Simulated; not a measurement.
Run report: TiH₃ClO₃, molecular dynamics (part 1 of 5)

The run: molecular dynamics of TiH₃ClO₃. Method and program: RKS r2SCAN-D4/def2-SVP.

One setting was made poor on purpose. It belongs to a series of runs on one base structure; here: dynamics from the start. Figures and captions count atoms from 1; the log counts them from 0 in places.

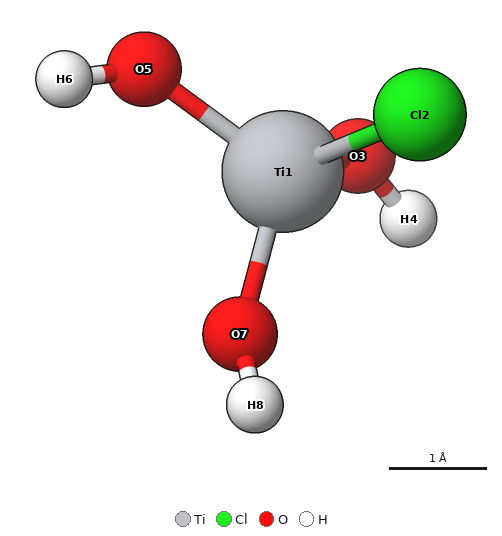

Fig. 1: The input geometry (ball-and-stick view, seen at a tilt; atoms are numbered from 1 in the order of the input). Sticks mark near contacts.

Summary

| quantity | value |
| --- | --- |
| outcome | finished |
| mean temperature over the second half | 199 K |
| trajectory | 150 steps, 150 fs |
| ensemble | nvt_nose_hoover |
| temperature in the input | 200.0 K |
| time step | 1.0 fs |
| potential energy (last step) | −41818.4682 eV |
| mean-field energy (last step) | −41818.4226 eV |
| largest force (length of the vector) (last step) | 1.826 eV/Å |
| hardware | 2 threads of Arm Neoverse V1, 24 GiB of memory available, shared host |
| wall time | 14 min (CPU time 28 min) |
| peak memory | 0.21 GiB |

Remarks

A deliberately poor setting: thermostat time. So short a trajectory is not equilibrated.

Input
```yaml
crystal:
  periodic: [false, false, false]
  atoms:
    - { symbol: Ti, position_ang: [-0.031639, -0.02513, 0.021251] }
    - { symbol: Cl, position_ang: [-0.007533, 0.074512, 2.246082] }
    - { symbol: O, position_ang: [1.632547, -0.062618, -0.616851] }
    - { symbol: H, position_ang: [2.201946, -0.824734, -0.783766] }
    - { symbol: O, position_ang: [-0.841504, 1.411077, -0.656628] }
    - { symbol: H, position_ang: [-1.778408, 1.546407, -0.848477] }
    - { symbol: O, position_ang: [-0.906738, -1.505672, -0.390638] }
    - { symbol: H, position_ang: [-1.36087, -2.262341, -0.003871] }
basis:
  gaussian: { orbitals: def2-SVP }
hamiltonian:
  xc: r2scan
  dispersion: d4
md:
  timestep: 1.0
  n_steps: 150
  ensemble: nvt_nose_hoover
  temperature: 200.0
  initial_velocities: maxwell_boltzmann
  seed: 83195
  nose_hoover: { tau: 3.0, chain_length: 1 }
```

Launched with:
```bash
dft run input.yaml --threads 2 --pin off --max-ram 3072MiB --backend cpu --events-out ev --progress --plain --runs-dir out
```

Log
```
Engine: dft, aarch64-unknown-linux-gnu
Functional definition: r2SCAN
  parameter k0 = 0.174
  parameter k1 = 0.065
  parameter a1 = 4.9479
  exchange = r2scan_x(k0 = k0, k1 = k1, a1 = a1)
  correlation = r2scan_c
1178 factors; their error is unknown
mean field evaluation 1: about -41802.6076 eV, gradient 9.5e1 eV
mean field evaluation 2: about -41375.1805 eV, gradient 4.5e2 eV
mean field evaluation 4: about -41808.3808 eV, gradient 7.1e1 eV
mean field evaluation 8: about -41818.5838 eV, gradient 8.5e-1 eV
mean field evaluation 16: about -41818.5484 eV, gradient 1.1e-4 eV
mean field -41818.54835236 eV, -1536.8033063192 hartree, gradient 3.4e-5 eV, S^2 0.000000; 0 other end points of the search recorded, 0 dependent functions left out
the calculation of the forces begins
reference -41818.54839796 eV, -1536.8033079947 hartree; 33, 33 occupied and 73, 73 virtual orbitals, 1178 factors
md step     0: t =     0.00 fs  T =   200.0 K  F+E_penalty+E_count = -41818.59389373 eV  E_kin = 0.155112 eV  conserved = -41818.43878173 eV  (30 SCF iters)
these checks for a lower state are left out or cut short: starts, cluster_reference, orbital_swaps, neighbouring_geometries, increment
1178 factors; their error is unknown
mean field -41818.53477113 eV, -1536.8028072181 hartree, gradient 2.2e-5 eV, S^2 0.000000; 0 other end points of the search recorded, 0 dependent functions left out
the calculation of the forces begins
reference -41818.53481680 eV, -1536.8028088962 hartree; 33, 33 occupied and 73, 73 virtual orbitals, 1178 factors
md step     1: t =     1.00 fs  T =   185.4 K  F+E_penalty+E_count = -41818.58038611 eV  E_kin = 0.143781 eV  conserved = -41818.43690262 eV  (32 SCF iters)
[... from here on the SCF iterations and repeated set-up lines of each step are left out, up to the last step ...]
md step     2: t =     2.00 fs  T =   171.3 K  F+E_penalty+E_count = -41818.56506262 eV  E_kin = 0.132891 eV  conserved = -41818.43496770 eV  (32 SCF iters)
md step     3: t =     3.00 fs  T =   188.0 K  F+E_penalty+E_count = -41818.57349363 eV  E_kin = 0.145769 eV  conserved = -41818.43696319 eV  (32 SCF iters)
md step     4: t =     4.00 fs  T =   205.1 K  F+E_penalty+E_count = -41818.57939170 eV  E_kin = 0.159087 eV  conserved = -41818.43862539 eV  (32 SCF iters)
md step     5: t =     5.00 fs  T =   191.0 K  F+E_penalty+E_count = -41818.55778946 eV  E_kin = 0.148159 eV  conserved = -41818.43690512 eV  (32 SCF iters, 3 dispersion substeps)
md step     6: t =     6.00 fs  T =   171.8 K  F+E_penalty+E_count = -41818.53103608 eV  E_kin = 0.133231 eV  conserved = -41818.43472281 eV  (32 SCF iters, 3 dispersion substeps)
md step     7: t =     7.00 fs  T =   186.3 K  F+E_penalty+E_count = -41818.52990944 eV  E_kin = 0.144485 eV  conserved = -41818.43561485 eV  (32 SCF iters, 3 dispersion substeps)
md step     8: t =     8.00 fs  T =   220.0 K  F+E_penalty+E_count = -41818.54159941 eV  E_kin = 0.170612 eV  conserved = -41818.43823279 eV  (32 SCF iters, 3 dispersion substeps)
md step     9: t =     9.00 fs  T =   221.8 K  F+E_penalty+E_count = -41818.52674775 eV  E_kin = 0.172032 eV  conserved = -41818.43753644 eV  (34 SCF iters, 3 dispersion substeps)
md step    10: t =    10.00 fs  T =   196.3 K  F+E_penalty+E_count = -41818.49191301 eV  E_kin = 0.152236 eV  conserved = -41818.43388757 eV  (33 SCF iters, 3 dispersion substeps)
md step    11: t =    11.00 fs  T =   200.1 K  F+E_penalty+E_count = -41818.48477706 eV  E_kin = 0.155191 eV  conserved = -41818.43451920 eV  (33 SCF iters, 3 dispersion substeps)
md step    12: t =    12.00 fs  T =   227.1 K  F+E_penalty+E_count = -41818.49810886 eV  E_kin = 0.176115 eV  conserved = -41818.43789880 eV  (33 SCF iters, 3 dispersion substeps)
md step    13: t =    13.00 fs  T =   219.5 K  F+E_penalty+E_count = -41818.48457136 eV  E_kin = 0.170237 eV  conserved = -41818.43737858 eV  (33 SCF iters, 3 dispersion substeps)
md step    14: t =    14.00 fs  T =   182.1 K  F+E_penalty+E_count = -41818.44877337 eV  E_kin = 0.141260 eV  conserved = -41818.43418345 eV  (32 SCF iters, 3 dispersion substeps)
md step    15: t =    15.00 fs  T =   173.3 K  F+E_penalty+E_count = -41818.43589134 eV  E_kin = 0.134407 eV  conserved = -41818.43351270 eV  (32 SCF iters, 3 dispersion substeps)
md step    16: t =    16.00 fs  T =   206.5 K  F+E_penalty+E_count = -41818.45541830 eV  E_kin = 0.160120 eV  conserved = -41818.43664055 eV  (33 SCF iters, 3 dispersion substeps)
md step    17: t =    17.00 fs  T =   225.3 K  F+E_penalty+E_count = -41818.46205547 eV  E_kin = 0.174700 eV  conserved = -41818.43840120 eV  (33 SCF iters, 3 dispersion substeps)
md step    18: t =    18.00 fs  T =   195.4 K  F+E_penalty+E_count = -41818.42943122 eV  E_kin = 0.151539 eV  conserved = -41818.43495896 eV  (31 SCF iters, 3 dispersion substeps)
md step    19: t =    19.00 fs  T =   173.9 K  F+E_penalty+E_count = -41818.40438052 eV  E_kin = 0.134886 eV  conserved = -41818.43231280 eV  (31 SCF iters, 3 dispersion substeps)
md step    20: t =    20.00 fs  T =   204.0 K  F+E_penalty+E_count = -41818.42218866 eV  E_kin = 0.158229 eV  conserved = -41818.43593774 eV  (34 SCF iters, 3 dispersion substeps)
md step    21: t =    21.00 fs  T =   229.2 K  F+E_penalty+E_count = -41818.43420145 eV  E_kin = 0.177786 eV  conserved = -41818.43822590 eV  (33 SCF iters, 3 dispersion substeps)
md step    22: t =    22.00 fs  T =   201.5 K  F+E_penalty+E_count = -41818.40398212 eV  E_kin = 0.156252 eV  conserved = -41818.43518901 eV  (32 SCF iters, 3 dispersion substeps)
md step    23: t =    23.00 fs  T =   169.6 K  F+E_penalty+E_count = -41818.37165039 eV  E_kin = 0.131565 eV  conserved = -41818.43212891 eV  (33 SCF iters, 3 dispersion substeps)
md step    24: t =    24.00 fs  T =   189.5 K  F+E_penalty+E_count = -41818.38057889 eV  E_kin = 0.146960 eV  conserved = -41818.43388488 eV  (33 SCF iters, 3 dispersion substeps)
md step    25: t =    25.00 fs  T =   232.2 K  F+E_penalty+E_count = -41818.40631873 eV  E_kin = 0.180073 eV  conserved = -41818.43751679 eV  (34 SCF iters, 3 dispersion substeps)
md step    26: t =    26.00 fs  T =   227.4 K  F+E_penalty+E_count = -41818.39508910 eV  E_kin = 0.176376 eV  conserved = -41818.43686087 eV  (34 SCF iters, 3 dispersion substeps)
md step    27: t =    27.00 fs  T =   187.0 K  F+E_penalty+E_count = -41818.35670334 eV  E_kin = 0.145026 eV  conserved = -41818.43188236 eV  (34 SCF iters, 3 dispersion substeps)
md step    28: t =    28.00 fs  T =   193.0 K  F+E_penalty+E_count = -41818.35878726 eV  E_kin = 0.149673 eV  conserved = -41818.43234734 eV  (34 SCF iters, 3 dispersion substeps)
md step    29: t =    29.00 fs  T =   237.2 K  F+E_penalty+E_count = -41818.39463591 eV  E_kin = 0.183960 eV  conserved = -41818.43768002 eV  (33 SCF iters, 3 dispersion substeps)
md step    30: t =    30.00 fs  T =   231.1 K  F+E_penalty+E_count = -41818.39155728 eV  E_kin = 0.179214 eV  conserved = -41818.43726418 eV  (33 SCF iters, 3 dispersion substeps)
md step    31: t =    31.00 fs  T =   180.5 K  F+E_penalty+E_count = -41818.35425048 eV  E_kin = 0.140012 eV  conserved = -41818.43280287 eV  (34 SCF iters, 3 dispersion substeps)
md step    32: t =    32.00 fs  T =   167.8 K  F+E_penalty+E_count = -41818.34681575 eV  E_kin = 0.130127 eV  conserved = -41818.43205768 eV  (34 SCF iters, 3 dispersion substeps)
md step    33: t =    33.00 fs  T =   208.3 K  F+E_penalty+E_count = -41818.38091891 eV  E_kin = 0.161518 eV  conserved = -41818.43556383 eV  (34 SCF iters, 3 dispersion substeps)
md step    34: t =    34.00 fs  T =   236.8 K  F+E_penalty+E_count = -41818.40579474 eV  E_kin = 0.183640 eV  conserved = -41818.43781386 eV  (34 SCF iters, 3 dispersion substeps)
md step    35: t =    35.00 fs  T =   211.4 K  F+E_penalty+E_count = -41818.38940818 eV  E_kin = 0.163969 eV  conserved = -41818.43487545 eV  (34 SCF iters, 3 dispersion substeps)
md step    36: t =    36.00 fs  T =   187.5 K  F+E_penalty+E_count = -41818.37508200 eV  E_kin = 0.145435 eV  conserved = -41818.43150065 eV  (34 SCF iters, 3 dispersion substeps)
md step    37: t =    37.00 fs  T =   213.5 K  F+E_penalty+E_count = -41818.40557148 eV  E_kin = 0.165548 eV  conserved = -41818.43531592 eV  (34 SCF iters, 3 dispersion substeps)
md step    38: t =    38.00 fs  T =   229.7 K  F+E_penalty+E_count = -41818.43099355 eV  E_kin = 0.178132 eV  conserved = -41818.43845705 eV  (35 SCF iters, 3 dispersion substeps)
md step    39: t =    39.00 fs  T =   191.7 K  F+E_penalty+E_count = -41818.41185584 eV  E_kin = 0.148686 eV  conserved = -41818.43548494 eV  (34 SCF iters, 3 dispersion substeps)
md step    40: t =    40.00 fs  T =   157.7 K  F+E_penalty+E_count = -41818.39276363 eV  E_kin = 0.122297 eV  conserved = -41818.43289689 eV  (34 SCF iters, 3 dispersion substeps)
md step    41: t =    41.00 fs  T =   174.5 K  F+E_penalty+E_count = -41818.41177301 eV  E_kin = 0.135372 eV  conserved = -41818.43474017 eV  (33 SCF iters, 3 dispersion substeps)
md step    42: t =    42.00 fs  T =   209.8 K  F+E_penalty+E_count = -41818.44306282 eV  E_kin = 0.162730 eV  conserved = -41818.43773176 eV  (34 SCF iters, 3 dispersion substeps)
md step    43: t =    43.00 fs  T =   207.8 K  F+E_penalty+E_count = -41818.44306204 eV  E_kin = 0.161166 eV  conserved = -41818.43731009 eV  (34 SCF iters, 3 dispersion substeps)
md step    44: t =    44.00 fs  T =   179.0 K  F+E_penalty+E_count = -41818.41945207 eV  E_kin = 0.138829 eV  conserved = -41818.43344282 eV  (34 SCF iters, 3 dispersion substeps)
md step    45: t =    45.00 fs  T =   184.5 K  F+E_penalty+E_count = -41818.42401131 eV  E_kin = 0.143122 eV  conserved = -41818.43393080 eV  (33 SCF iters, 3 dispersion substeps)
md step    46: t =    46.00 fs  T =   214.6 K  F+E_penalty+E_count = -41818.44921819 eV  E_kin = 0.166404 eV  conserved = -41818.43823641 eV  (33 SCF iters, 3 dispersion substeps)
md step    47: t =    47.00 fs  T =   202.7 K  F+E_penalty+E_count = -41818.43826155 eV  E_kin = 0.157170 eV  conserved = -41818.43733805 eV  (33 SCF iters, 3 dispersion substeps)
md step    48: t =    48.00 fs  T =   162.4 K  F+E_penalty+E_count = -41818.40251639 eV  E_kin = 0.125950 eV  conserved = -41818.43358944 eV  (32 SCF iters, 3 dispersion substeps)
md step    49: t =    49.00 fs  T =   159.1 K  F+E_penalty+E_count = -41818.39466019 eV  E_kin = 0.123393 eV  conserved = -41818.43359487 eV  (31 SCF iters, 3 dispersion substeps)
md step    50: t =    50.00 fs  T =   197.6 K  F+E_penalty+E_count = -41818.41608112 eV  E_kin = 0.153232 eV  conserved = -41818.43667693 eV  (33 SCF iters, 3 dispersion substeps)
md step    51: t =    51.00 fs  T =   219.9 K  F+E_penalty+E_count = -41818.42028770 eV  E_kin = 0.170508 eV  conserved = -41818.43784787 eV  (35 SCF iters, 3 dispersion substeps)
md step    52: t =    52.00 fs  T =   196.9 K  F+E_penalty+E_count = -41818.38682994 eV  E_kin = 0.152747 eV  conserved = -41818.43386715 eV  (34 SCF iters, 3 dispersion substeps)
md step    53: t =    53.00 fs  T =   190.5 K  F+E_penalty+E_count = -41818.36830774 eV  E_kin = 0.147762 eV  conserved = -41818.43130434 eV  (33 SCF iters, 3 dispersion substeps)
md step    54: t =    54.00 fs  T =   236.5 K  F+E_penalty+E_count = -41818.39651625 eV  E_kin = 0.183393 eV  conserved = -41818.43645989 eV  (34 SCF iters, 3 dispersion substeps)
md step    55: t =    55.00 fs  T =   253.9 K  F+E_penalty+E_count = -41818.40407516 eV  E_kin = 0.196927 eV  conserved = -41818.43797639 eV  (33 SCF iters, 3 dispersion substeps)
md step    56: t =    56.00 fs  T =   210.4 K  F+E_penalty+E_count = -41818.36763558 eV  E_kin = 0.163207 eV  conserved = -41818.43320019 eV  (34 SCF iters, 3 dispersion substeps)
md step    57: t =    57.00 fs  T =   189.4 K  F+E_penalty+E_count = -41818.35368558 eV  E_kin = 0.146883 eV  conserved = -41818.43137065 eV  (31 SCF iters, 3 dispersion substeps)
md step    58: t =    58.00 fs  T =   226.7 K  F+E_penalty+E_count = -41818.38987286 eV  E_kin = 0.175833 eV  conserved = -41818.43477026 eV  (31 SCF iters, 3 dispersion substeps)
md step    59: t =    59.00 fs  T =   258.0 K  F+E_penalty+E_count = -41818.42745149 eV  E_kin = 0.200072 eV  conserved = -41818.43795921 eV  (33 SCF iters, 3 dispersion substeps)
md step    60: t =    60.00 fs  T =   228.3 K  F+E_penalty+E_count = -41818.42303751 eV  E_kin = 0.177082 eV  conserved = -41818.43596235 eV  (33 SCF iters, 3 dispersion substeps)
md step    61: t =    61.00 fs  T =   189.6 K  F+E_penalty+E_count = -41818.41172974 eV  E_kin = 0.147056 eV  conserved = -41818.43211846 eV  (33 SCF iters, 3 dispersion substeps)
md step    62: t =    62.00 fs  T =   200.8 K  F+E_penalty+E_count = -41818.44383508 eV  E_kin = 0.155697 eV  conserved = -41818.43512464 eV  (32 SCF iters, 3 dispersion substeps)
md step    63: t =    63.00 fs  T =   213.8 K  F+E_penalty+E_count = -41818.47953057 eV  E_kin = 0.165828 eV  conserved = -41818.43866979 eV  (32 SCF iters, 3 dispersion substeps)
md step    64: t =    64.00 fs  T =   182.6 K  F+E_penalty+E_count = -41818.47557220 eV  E_kin = 0.141584 eV  conserved = -41818.43659635 eV  (32 SCF iters, 3 dispersion substeps)
md step    65: t =    65.00 fs  T =   151.2 K  F+E_penalty+E_count = -41818.46514009 eV  E_kin = 0.117268 eV  conserved = -41818.43417506 eV  (32 SCF iters, 3 dispersion substeps)
md step    66: t =    66.00 fs  T =   161.3 K  F+E_penalty+E_count = -41818.48353388 eV  E_kin = 0.125070 eV  conserved = -41818.43551936 eV  (32 SCF iters, 3 dispersion substeps)
md step    67: t =    67.00 fs  T =   188.5 K  F+E_penalty+E_count = -41818.51217455 eV  E_kin = 0.146212 eV  conserved = -41818.43818215 eV  (32 SCF iters, 3 dispersion substeps)
md step    68: t =    68.00 fs  T =   188.1 K  F+E_penalty+E_count = -41818.51438691 eV  E_kin = 0.145850 eV  conserved = -41818.43790251 eV  (33 SCF iters, 3 dispersion substeps)
md step    69: t =    69.00 fs  T =   168.5 K  F+E_penalty+E_count = -41818.49656399 eV  E_kin = 0.130670 eV  conserved = -41818.43473436 eV  (34 SCF iters, 3 dispersion substeps)
md step    70: t =    70.00 fs  T =   180.0 K  F+E_penalty+E_count = -41818.50204132 eV  E_kin = 0.139635 eV  conserved = -41818.43497442 eV  (32 SCF iters, 3 dispersion substeps)
md step    71: t =    71.00 fs  T =   217.5 K  F+E_penalty+E_count = -41818.52732618 eV  E_kin = 0.168685 eV  conserved = -41818.43833049 eV  (32 SCF iters, 3 dispersion substeps)
md step    72: t =    72.00 fs  T =   223.2 K  F+E_penalty+E_count = -41818.52593787 eV  E_kin = 0.173092 eV  conserved = -41818.43786118 eV  (32 SCF iters, 3 dispersion substeps)
md step    73: t =    73.00 fs  T =   197.4 K  F+E_penalty+E_count = -41818.50121523 eV  E_kin = 0.153071 eV  conserved = -41818.43475906 eV  (33 SCF iters, 3 dispersion substeps)
md step    74: t =    74.00 fs  T =   193.0 K  F+E_penalty+E_count = -41818.49603832 eV  E_kin = 0.149651 eV  conserved = -41818.43443643 eV  (32 SCF iters, 3 dispersion substeps)
md step    75: t =    75.00 fs  T =   217.4 K  F+E_penalty+E_count = -41818.51559104 eV  E_kin = 0.168587 eV  conserved = -41818.43715824 eV  (32 SCF iters, 3 dispersion substeps)
md step    76: t =    76.00 fs  T =   222.3 K  F+E_penalty+E_count = -41818.52127566 eV  E_kin = 0.172394 eV  conserved = -41818.43844357 eV  (33 SCF iters, 3 dispersion substeps)
md step    77: t =    77.00 fs  T =   189.5 K  F+E_penalty+E_count = -41818.49672333 eV  E_kin = 0.146965 eV  conserved = -41818.43566426 eV  (34 SCF iters, 3 dispersion substeps)
md step    78: t =    78.00 fs  T =   170.7 K  F+E_penalty+E_count = -41818.48221018 eV  E_kin = 0.132412 eV  conserved = -41818.43382477 eV  (32 SCF iters, 3 dispersion substeps)
md step    79: t =    79.00 fs  T =   194.6 K  F+E_penalty+E_count = -41818.50187497 eV  E_kin = 0.150941 eV  conserved = -41818.43692461 eV  (32 SCF iters, 3 dispersion substeps)
md step    80: t =    80.00 fs  T =   212.4 K  F+E_penalty+E_count = -41818.51399849 eV  E_kin = 0.164726 eV  conserved = -41818.43849244 eV  (34 SCF iters, 3 dispersion substeps)
md step    81: t =    81.00 fs  T =   193.0 K  F+E_penalty+E_count = -41818.49442867 eV  E_kin = 0.149683 eV  conserved = -41818.43584144 eV  (34 SCF iters, 3 dispersion substeps)
md step    82: t =    82.00 fs  T =   178.6 K  F+E_penalty+E_count = -41818.47858615 eV  E_kin = 0.138553 eV  conserved = -41818.43383736 eV  (34 SCF iters, 3 dispersion substeps)
md step    83: t =    83.00 fs  T =   204.4 K  F+E_penalty+E_count = -41818.49487723 eV  E_kin = 0.158531 eV  conserved = -41818.43569828 eV  (33 SCF iters, 3 dispersion substeps)
md step    84: t =    84.00 fs  T =   236.6 K  F+E_penalty+E_count = -41818.51723672 eV  E_kin = 0.183528 eV  conserved = -41818.43837960 eV  (34 SCF iters, 3 dispersion substeps)
md step    85: t =    85.00 fs  T =   225.5 K  F+E_penalty+E_count = -41818.50789441 eV  E_kin = 0.174863 eV  conserved = -41818.43711736 eV  (33 SCF iters, 3 dispersion substeps)
md step    86: t =    86.00 fs  T =   196.5 K  F+E_penalty+E_count = -41818.48685789 eV  E_kin = 0.152428 eV  conserved = -41818.43371774 eV  (33 SCF iters, 3 dispersion substeps)
md step    87: t =    87.00 fs  T =   205.8 K  F+E_penalty+E_count = -41818.50038118 eV  E_kin = 0.159608 eV  conserved = -41818.43521588 eV  (32 SCF iters, 3 dispersion substeps)
md step    88: t =    88.00 fs  T =   228.9 K  F+E_penalty+E_count = -41818.52827874 eV  E_kin = 0.177516 eV  conserved = -41818.43846773 eV  (32 SCF iters, 3 dispersion substeps)
md step    89: t =    89.00 fs  T =   212.3 K  F+E_penalty+E_count = -41818.52580577 eV  E_kin = 0.164647 eV  conserved = -41818.43751690 eV  (32 SCF iters, 3 dispersion substeps)
md step    90: t =    90.00 fs  T =   176.3 K  F+E_penalty+E_count = -41818.50681387 eV  E_kin = 0.136694 eV  conserved = -41818.43483640 eV  (32 SCF iters, 3 dispersion substeps)
```
